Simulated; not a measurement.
# Magnetoresistance across the layers: Ir(100) / 2 Fe(100) / 4 Ir(100) / 2 Fe(100) / Ir(100), part 2 of 3

Wanted: ballistic GMR of Ir(100) / 2 Fe(100) / 4 Ir(100) / 2 Fe(100) / Ir(100) and its neighbours in thickness.

unnamed code; plane-wave DFT, PBE, PAW files, collinear spin; ballistic transport by layer matching (Landauer), zero bias; PAW set soft_1.

So far, lead conductance per cell (G₀): step 2 (parallel, 4-layer spacer) 2.03. Also absolute magnetization (μB): step 2 11.0.

In doubt: warnings of the run leave room for a lower electronic state (step 7), so energies may not be the lowest and differences between runs may mislead.

## Step 3: Antiparallel, 4-layer spacer, alignment antiparallel

The second film's moments are reversed.

input.yaml reads:

```yaml
crystal:
  lattice:
    - [2.7148657757, 0.0, 0.0]
    - [0.0, 2.7148657757, 0.0]
    - [0.0, 0.0, 29.4276986058]
  atoms:
    - { symbol: Ir, position: [0.0, 0.0, 0.0326172295] }
    - { symbol: Ir, position: [0.5, 0.5, 0.0978516886] }
    - { symbol: Ir, position: [0.0, 0.0, 0.1630861477] }
    - { symbol: Ir, position: [0.5, 0.5, 0.2283206067] }
    - { symbol: Fe, position: [0.0, 0.0, 0.2880861477], spin: 3.0 }
    - { symbol: Fe, position: [0.5, 0.5, 0.3423827705], spin: 3.0 }
    - { symbol: Ir, position: [0.0, 0.0, 0.4021483114] }
    - { symbol: Ir, position: [0.5, 0.5, 0.4673827705] }
    - { symbol: Ir, position: [0.0, 0.0, 0.5326172295] }
    - { symbol: Ir, position: [0.5, 0.5, 0.5978516886] }
    - { symbol: Fe, position: [0.0, 0.0, 0.6576172295], spin: -3.0 }
    - { symbol: Fe, position: [0.5, 0.5, 0.7119138523], spin: -3.0 }
    - { symbol: Ir, position: [0.0, 0.0, 0.7716793933] }
    - { symbol: Ir, position: [0.5, 0.5, 0.8369138523] }
    - { symbol: Ir, position: [0.0, 0.0, 0.9021483114] }
    - { symbol: Ir, position: [0.5, 0.5, 0.9673827705] }
magnetization:
  spin_polarized: true
kpoints:
  mp_grid: { grid: [15, 15, 1] }
hamiltonian:
  xc: pbe
  pseudopotentials: { kind: paw, paw: { folder: soft_1 } }
scf:
  occupations: { method: fermi_dirac, width: 0.05 }
output:
  transmission:
    leads: [[0, 1]]
    kmesh: [24, 24]
    e_range: [-0.27, 0.27]
    de: 0.036
  write_potential: true
  write_density: true
  volumetric_format: npy
  elf: true
```

Launch:

```console
$ dft run input.yaml --threads 8 --pin off --max-ram 15360MiB --backend cpu --events-out ev --progress --plain --runs-dir out
```

Numbers of over 12 decimals in the logs are rounded to 6 here.

What it wrote:

```text
[...]
Crystal: 16 atoms, lattice volume = 216.897 Å³
Basis set: ecut = 420 eV, 4319 PW (Γ)
Bands: 168, of which v1, the nominal top of the filled ones, is band 134 counted from 1 (133 counted from 0)
Symmetry: 8 space group operations
[...]
k-points: 36 of 225
[...]
Starting moments: Σ|m| = 12 μB on 4 of 16 sites
Starting magnetic order: antiferromagnet; an inversion exchanges its spin sublattices: spin-degenerate at every k-point
[...]
SCF iter   1: F=—  HF=-161163.923089 eV  |F-HF|=—  |Δ(HF+E_count)|=         —  Δρ=3.62e-2 (↑3.62e-2 ↓3.62e-2)  dr2=5.54e1  dr2_m=7.20e-1  M=-0.000 μB ∫|m|=10.261 μB  β_m=0.30  ethr=3.10e-3  ⟨swp⟩=4.8  Hψ=37286  notcnv=0  defer=351
[...]
SCF iter  17: F=-161163.876741 eV  HF=-161163.876741 eV  |F-HF|=8.57e-8  |Δ(HF+E_count)|=   3.43e-9  Δρ=1.89e-6 (↑1.89e-6 ↓1.89e-6)  dr2=8.70e-8  dr2_m=1.13e-9  M=0.000 μB ∫|m|=11.203 μB  ethr=1.82e-11  ⟨swp⟩=7.7  Hψ=38570  notcnv=0
SCF 1 converged in 17 iterations: F = -161163.876741 eV  dr2 = 8.70e-8
[...]
transmission: 973 of 9646 steps passed
transmission: 1943 of 9646 steps passed
[...]
transmission: 9646 of 9646 steps passed
SCF converged after 17 iterations
Magnetization: 0.0000 μB (134.0000 up, 134.0000 down)
Absolute magnetization: 11.2121 μB (∫|ρ↑−ρ↓|, with the PAW one-centre terms)
[...]
Per-site moments (μB) at R_I (Å): [(0.019823, 1.119882), (0.012770, 1.119882), (-0.091412, 1.119882), (0.099155, 1.073966), (2.468432, 1.030284), (2.469920, 1.030284), (0.075748, 1.073966), (-0.083845, 1.119882), (0.083844, 1.119882), (-0.075748, 1.073966), (-2.469920, 1.030284), (-2.468432, 1.030284), (-0.099155, 1.073966), (0.091412, 1.119882), (-0.012770, 1.119882), (-0.019823, 1.119882)]
Free energy (F): -161163.876741 eV
[...]
Internal energy: -161163.748475 eV  (E = F + TS)
E sigma→0 (E₀):  -161163.812608 eV
Entropy (-TS):   -0.128266 eV (-8.017 meV/atom)
Fermi energy:    24.021488 eV
[...]
--- Band table (eV; the first three rows and the last of 72) ---
  k-point 0 ↑: bands = [... 130 lower, 23.4012, 23.5769, 23.5769, 23.6792, 23.6903, 23.7414, 23.8925, 24.0576, ... 30 higher]
  k-point 1 ↑: bands = [... 130 lower, 23.3057, 23.4645, 23.5682, 23.7257, 23.7307, 23.8117, 23.9083, 23.9407, ... 30 higher]
  k-point 2 ↑: bands = [... 130 lower, 23.0627, 23.4302, 23.4405, 23.4559, 23.6149, 23.6755, 23.8056, 23.8379, ... 30 higher]
  k-point 35 ↓: bands = [... 130 lower, 25.4110, 25.4143, 25.4325, 25.4340, 25.4718, 25.4843, 25.5681, 25.5737, ... 30 higher]
--- Transmission ---
  basis      : 69 plane waves across, 53 finite elements along
  points     : 91, standing for a mesh of 24 x 24
[...]
filled         : 4.5 meV over the level at which it is neutral
    channels       : 2.076389e0 up, 2.055556e0 down
[...]
slowest decay  : 0.0198 /Å at (0.4583, 0.2917)
  junction   : crystal 0 to crystal 0, 0.70 to 28.21 Å
    transmission   : 4.454349e-1 up, 4.444597e-1 down
[...]
resistance     : 1.7036e-3 Ω µm² beyond half of each lead's own
```

It took 3.3 min on 8 threads of Intel Xeon at 2.70GHz, shared host; peak memory 3 GiB; 19 min of CPU time.

Numbers from this step:

| Item | Value |
| --- | --- |
| free energy | -161163.8767 eV |
| energy at zero smearing | -161163.8126 eV |
| Fermi energy | 24.02 eV |
| absolute magnetization | 11.21 μB |
| step of the lead's potential | 14 meV |
| estimated errors of the lead's conductance | 0, 7.6, 0.1 % (band edges, k-mesh, distance from neutral) |
| lead conductance per cell | 2.026 G₀ |
| conductance of the junction | 4.60e14 S/m² |
| junction conductance per cell | 0.4377 G₀ |
| estimated errors of the junction's conductance | 0.9, 0.7, 12.2, 20.2, 0.2 % (energy step, band edges, k-mesh, leads' steps, distance from neutral) |
| area resistance that the stack adds (contact term taken off, spin by spin) | 1.704 fΩ m² |

Per spin. The transmission, zone mean by energy, zero at the Fermi level:

| energy (eV) | T up | T down |
| --- | --- | --- |
| -0.270 | 0.387 | 0.387 |
| -0.234 | 0.411 | 0.410 |
| -0.198 | 0.442 | 0.442 |
| -0.162 | 0.407 | 0.410 |
| -0.126 | 0.412 | 0.412 |
| -0.090 | 0.421 | 0.421 |
| -0.054 | 0.434 | 0.434 |
| -0.018 | 0.425 | 0.425 |
| 0.018 | 0.445 | 0.444 |
| 0.054 | 0.444 | 0.445 |
| 0.090 | 0.446 | 0.447 |
| 0.126 | 0.442 | 0.443 |
| 0.162 | 0.436 | 0.439 |
| 0.198 | 0.443 | 0.444 |
| 0.234 | 0.469 | 0.470 |
| 0.270 | 0.456 | 0.455 |

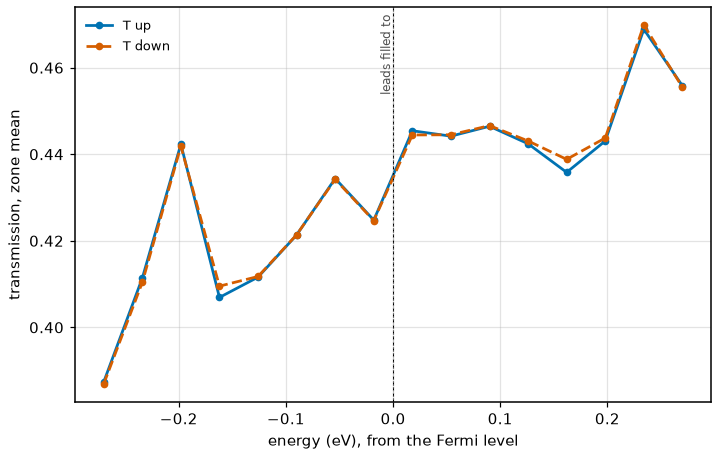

Transmission, zone mean against energy.

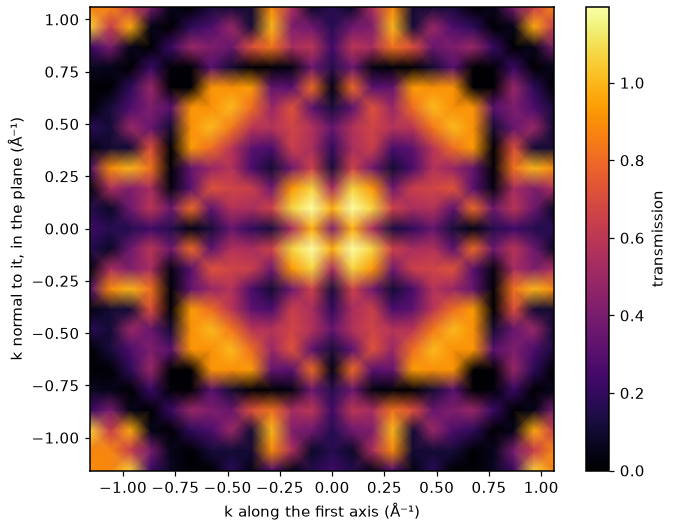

Transmission over k1 and k2. At -0.0180 eV from the Fermi level (the log's summary may quote the solved energy on the other side of it), spin up.

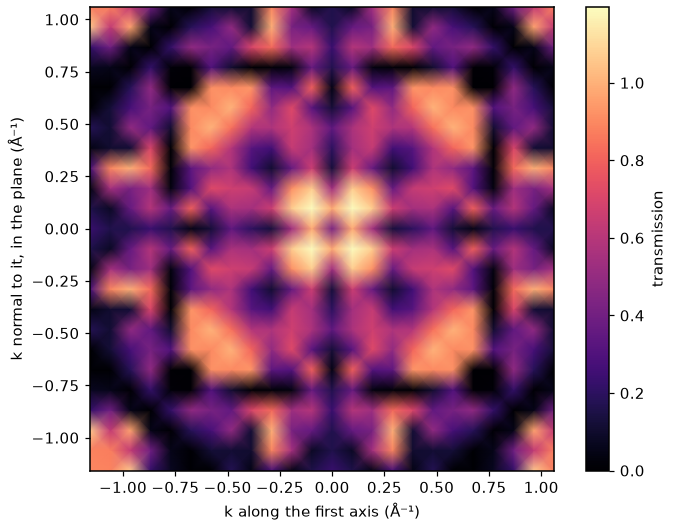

Transmission over k1 and k2. At -0.0180 eV from the Fermi level (the log's summary may quote the solved energy on the other side of it), spin down.

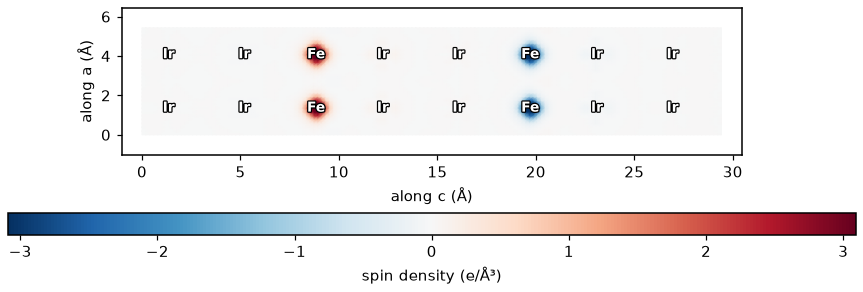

Spin density in the ca plane at fractional y = 0.000, with atoms of Ir and Fe within 0.2 Å of it. The map starts off the cell's origin, so that atoms lie inside it.

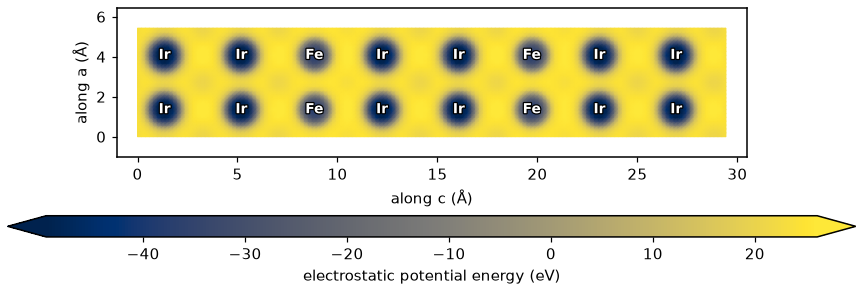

Electrostatic potential energy in the ca plane at fractional y = 0.000, with atoms of Ir and Fe within 0.2 Å of it. With pseudopotentials it is smooth inside the atoms' cores, unlike the true potential. The map starts off the cell's origin, so that atoms lie inside it.

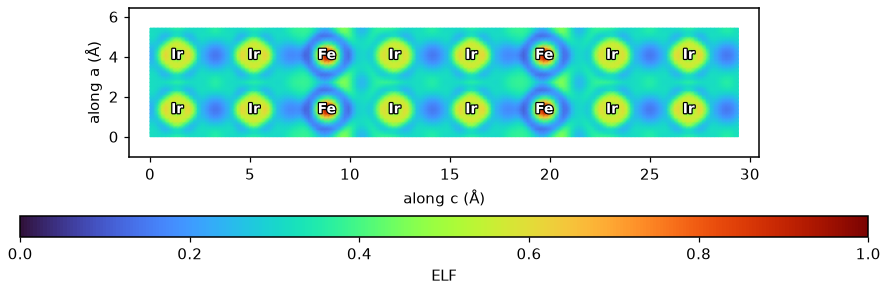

ELF in the ca plane at fractional y = 0.000, with atoms of Ir and Fe within 0.2 Å of it. It is the smooth field of the valence electrons, not physical close to the nuclei. The map starts off the cell's origin, so that atoms lie inside it.

The conductance of the junction is 4.6e14 S/m², 33 % under the 6.9e14 S/m² of the last finished run.

## Step 4: Magnetoresistance, 4-layer spacer

This step: plane-wave DFT, PBE, PAW files, collinear spin; ballistic transport by layer matching (Landauer), zero bias; (parallel - antiparallel) / antiparallel conductance; PAW set soft_1.

This step gave:

- parallel: 6.92e14
- antiparallel: 4.60e14
- magnetoresistance: 50.29 %

Parallel films pass 0.692 and antiparallel ones 0.460×10¹⁵ S/m², a magnetoresistance of 50 %: one spin passes both films easily only when they are parallel.

## Step 5: Coupling energy, 4-layer spacer

This step: plane-wave DFT, PBE, PAW files, collinear spin; ballistic transport by layer matching (Landauer), zero bias; (E parallel - E antiparallel) / 2A, printed in mJ/m^2; PAW set soft_1.

Numbers from this step:

- E parallel less E antiparallel: 0.04441 eV
- coupling of the two films: 48.27 mJ/m²

The antiparallel state lies lower, by 44 meV per cell.

## Step 6: Parallel, 5-layer spacer, spacer layers 5

The spacer grows to 5 layers, parallel moments first.

This step: plane-wave DFT, PBE, PAW files, collinear spin; ballistic transport by layer matching (Landauer), zero bias; PAW set soft_1.

System of this step: Ir(100) / 2 Fe(100) / 5 Ir(100) / 2 Fe(100) / Ir(100). The cell holds 18 atoms: 14 Ir and 4 Fe. Its edges and angles: a = 2.715 Å, b = 2.715 Å, c = 33.267 Å, α = 90.0°, β = 90.0°, γ = 90.0°. It derives from Ir and Fe. Regions: lead, 9 atoms (9 Ir); films, 9 atoms (4 Fe and 5 Ir). The structure is stacked along c, and the current runs across the ab planes.

input.yaml reads:

```yaml
crystal:
  lattice:
    - [2.7148657757, 0.0, 0.0]
    - [0.0, 2.7148657757, 0.0]
    - [0.0, 0.0, 33.2670986058]
  atoms:
    - { symbol: Ir, position: [0.0, 0.0, 0.0288528318] }
    - { symbol: Ir, position: [0.5, 0.5, 0.0865584954] }
    - { symbol: Ir, position: [0.0, 0.0, 0.1442641589] }
    - { symbol: Ir, position: [0.5, 0.5, 0.2019698225] }
    - { symbol: Fe, position: [0.0, 0.0, 0.254837743], spin: 3.0 }
    - { symbol: Fe, position: [0.5, 0.5, 0.3028679205], spin: 3.0 }
    - { symbol: Ir, position: [0.0, 0.0, 0.3557358411] }
    - { symbol: Ir, position: [0.5, 0.5, 0.4134415046] }
    - { symbol: Ir, position: [0.0, 0.0, 0.4711471682] }
    - { symbol: Ir, position: [0.5, 0.5, 0.5288528318] }
    - { symbol: Ir, position: [0.0, 0.0, 0.5865584954] }
    - { symbol: Fe, position: [0.5, 0.5, 0.6394264159], spin: 3.0 }
    - { symbol: Fe, position: [0.0, 0.0, 0.6874565934], spin: 3.0 }
    - { symbol: Ir, position: [0.5, 0.5, 0.7403245139] }
    - { symbol: Ir, position: [0.0, 0.0, 0.7980301775] }
    - { symbol: Ir, position: [0.5, 0.5, 0.8557358411] }
    - { symbol: Ir, position: [0.0, 0.0, 0.9134415046] }
    - { symbol: Ir, position: [0.5, 0.5, 0.9711471682] }
magnetization:
  spin_polarized: true
kpoints:
  mp_grid: { grid: [15, 15, 1] }
hamiltonian:
  xc: pbe
  pseudopotentials: { kind: paw, paw: { folder: soft_1 } }
scf:
  occupations: { method: fermi_dirac, width: 0.05 }
output:
  transmission:
    leads: [[0, 1]]
    kmesh: [24, 24]
    e_range: [-0.27, 0.27]
    de: 0.036
  write_potential: true
  write_density: true
  volumetric_format: npy
```

What it wrote:

```text
[...]
Crystal: 18 atoms, lattice volume = 245.195 Å³
Basis set: ecut = 420 eV, 4883 PW (Γ)
Bands: 189, of which v1, the nominal top of the filled ones, is band 151 counted from 1 (150 counted from 0)
Symmetry: 16 space group operations
[...]
k-points: 36 of 225
[...]
Starting moments: Σ|m| = 12 μB on 4 of 18 sites
[...]
points     : 91, standing for a mesh of 24 x 24
[...]
filled         : 10.7 meV over the level at which it is neutral
    channels       : 2.048611e0 up, 2.055556e0 down
[...]
slowest decay  : 0.0204 /Å at (0.4583, 0.2917)
  junction   : crystal 0 to crystal 0, -0.70 to 30.65 Å
    transmission   : 7.618292e-1 up, 5.733062e-1 down
[...]
resistance     : 9.7650e-4 Ω µm² beyond half of each lead's own
[key lines of the parts left out:]
SCF converged after 17 iterations
Magnetization: 9.7553 μB (155.8776 up, 146.1224 down)
Free energy (F): -185037.525411 eV
Fermi energy:    24.233184 eV
```

The job ended after 3.1 min (8 threads; peak memory 3.5 GiB; 18 min of CPU time).

This step gave:

```
free energy                                                                : -185037.5254 eV
energy at zero smearing                                                    : -185037.4560 eV
Fermi energy                                                               : 24.23 eV
magnetization                                                              : 9.755 μB
absolute magnetization                                                     : 11.11 μB
step of the lead's potential                                               : 7.5 meV
estimated errors of the lead's conductance                                 : 0, 7.6, 0.2 % (band edges, k-mesh, distance from neutral)
lead conductance per cell                                                  : 2.027 G₀
conductance of the junction                                                : 6.81e14 S/m²
junction conductance per cell                                              : 0.6478 G₀
estimated errors of the junction's conductance                             : 0.2, 0, 7.2, 7.2, 0.6 % (energy step, band edges, k-mesh, leads' steps, distance from neutral)
area resistance that the stack adds (contact term taken off, spin by spin) : 0.9765 fΩ m²
```

Per spin. Transmission, zone mean against energy, zero at the Fermi level:

| energy (eV) | T up | T down |
| --- | --- | --- |
| -0.270 | 0.786 | 0.351 |
| -0.234 | 0.740 | 0.371 |
| -0.198 | 0.723 | 0.382 |
| -0.162 | 0.725 | 0.381 |
| -0.126 | 0.727 | 0.430 |
| -0.090 | 0.757 | 0.489 |
| -0.054 | 0.782 | 0.479 |
| -0.018 | 0.761 | 0.500 |
| 0.018 | 0.762 | 0.573 |
| 0.054 | 0.759 | 0.551 |
| 0.090 | 0.772 | 0.575 |
| 0.126 | 0.806 | 0.605 |
| 0.162 | 0.812 | 0.588 |
| 0.198 | 0.802 | 0.585 |
| 0.234 | 0.824 | 0.604 |
| 0.270 | 0.758 | 0.637 |

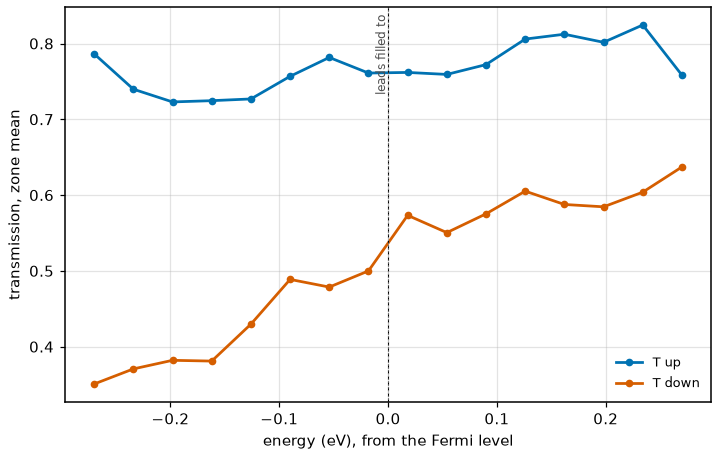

Transmission, zone mean against energy.

The conductance of the junction is 6.8e14 S/m², 48 % over the 4.6e14 S/m² of the last finished run.

## Step 7: Antiparallel, 5-layer spacer, spacer layers 5, alignment antiparallel

The second film's moments are reversed.

input.yaml: that of step 6 with these lines changed.

```diff
@@ -17,4 +17,4 @@
     - { symbol: Ir, position: [0.0, 0.0, 0.5865584954] }
-    - { symbol: Fe, position: [0.5, 0.5, 0.6394264159], spin: 3.0 }
-    - { symbol: Fe, position: [0.0, 0.0, 0.6874565934], spin: 3.0 }
+    - { symbol: Fe, position: [0.5, 0.5, 0.6394264159], spin: -3.0 }
+    - { symbol: Fe, position: [0.0, 0.0, 0.6874565934], spin: -3.0 }
     - { symbol: Ir, position: [0.5, 0.5, 0.7403245139] }
```

What it wrote:

```text
[...]
Crystal: 18 atoms, lattice volume = 245.195 Å³
Basis set: ecut = 420 eV, 4883 PW (Γ)
Bands: 189, of which v1, the nominal top of the filled ones, is band 151 counted from 1 (150 counted from 0)
Symmetry: 8 space group operations
[...]
k-points: 36 of 225
[...]
Starting moments: Σ|m| = 12 μB on 4 of 18 sites
[...]
points     : 91, standing for a mesh of 24 x 24
[...]
filled         : 5.0 meV over the level at which it is neutral
    channels       : 2.048611e0 up, 2.048611e0 down
[...]
slowest decay  : 0.0200 /Å at (0.4583, 0.2917)
  junction   : crystal 0 to crystal 0, -0.70 to 30.65 Å
    transmission   : 4.573668e-1 up, 4.572127e-1 down
[...]
resistance     : 1.6408e-3 Ω µm² beyond half of each lead's own
[key lines of the parts left out:]
SCF converged after 18 iterations
Magnetization: 0.0000 μB (151.0000 up, 151.0000 down)
Free energy (F): -185037.508688 eV
Fermi energy:    24.224084 eV
```

The job ended after 4.1 min (8 threads; peak memory 3.6 GiB).

This step gave:

| Quantity | Value |
| --- | --- |
| free energy | -185037.5087 eV |
| energy at zero smearing | -185037.4347 eV |
| Fermi energy | 24.22 eV |
| absolute magnetization | 11.17 μB |
| step of the lead's potential | 4.1 meV |
| estimated errors of the lead's conductance | 0, 7.7, 0.1 % (band edges, k-mesh, distance from neutral) |
| lead conductance per cell | 2.025 G₀ |
| conductance of the junction | 4.74e14 S/m² |
| junction conductance per cell | 0.4507 G₀ |
| estimated errors of the junction's conductance | 0.3, 0.1, 10.8, 6.5, 0.1 % (energy step, band edges, k-mesh, leads' steps, distance from neutral) |
| area resistance that the stack adds (contact term taken off, spin by spin) | 1.641 fΩ m² |

Per spin. Table of transmission, zone mean, T up = T down by energy, zero at the Fermi level:

| energy (eV) | transmission, zone mean, T up = T down |
| --- | --- |
| -0.270 | 0.427 |
| -0.234 | 0.437 |
| -0.198 | 0.419 |
| -0.162 | 0.424 |
| -0.126 | 0.426 |
| -0.090 | 0.434 |
| -0.054 | 0.464 |
| -0.018 | 0.445 |
| 0.018 | 0.457 |
| 0.054 | 0.459 |
| 0.090 | 0.468 |
| 0.126 | 0.482 |
| 0.162 | 0.458 |
| 0.198 | 0.455 |
| 0.234 | 0.467 |
| 0.270 | 0.466 |

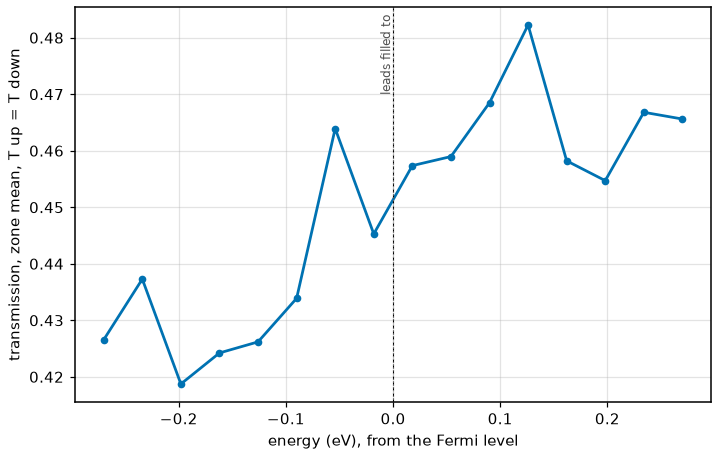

Transmission, zone mean, T up = T down against energy.

The conductance of the junction is 4.7e14 S/m², 30 % under the 6.8e14 S/m² of the last finished run.

## Step 8: Magnetoresistance, 5-layer spacer

This step: plane-wave DFT, PBE, PAW files, collinear spin; ballistic transport by layer matching (Landauer), zero bias; (parallel - antiparallel) / antiparallel conductance; PAW set soft_1.

This step gave:

* parallel: 6.81e14
* antiparallel: 4.74e14
* magnetoresistance: 43.73 %

Parallel films pass 0.681 and antiparallel ones 0.474×10¹⁵ S/m², a magnetoresistance of 44 %: one spin passes both films easily only when they are parallel.

## Step 9: Coupling energy, 5-layer spacer

This step: plane-wave DFT, PBE, PAW files, collinear spin; ballistic transport by layer matching (Landauer), zero bias; (E parallel - E antiparallel) / 2A, printed in mJ/m^2; PAW set soft_1.

Numbers from this step:

```yaml
e_parallel_less_e_antiparallel: -0.02128 eV
coupling_of_the_two_films: -23.13 mJ/m²
```

The parallel state lies lower, by 21 meV per cell.

[end of part 2 of 3]

[Logs are printed without paths, hosts, clocks, repeated set-up lines and the standing remarks that a program may print on its own settings, such as how far it seeks lower states.]

[Hosts, paths, dates, database ids (printed as entryN), source tags and the programs' standing remarks are cut or masked in the printed files.]
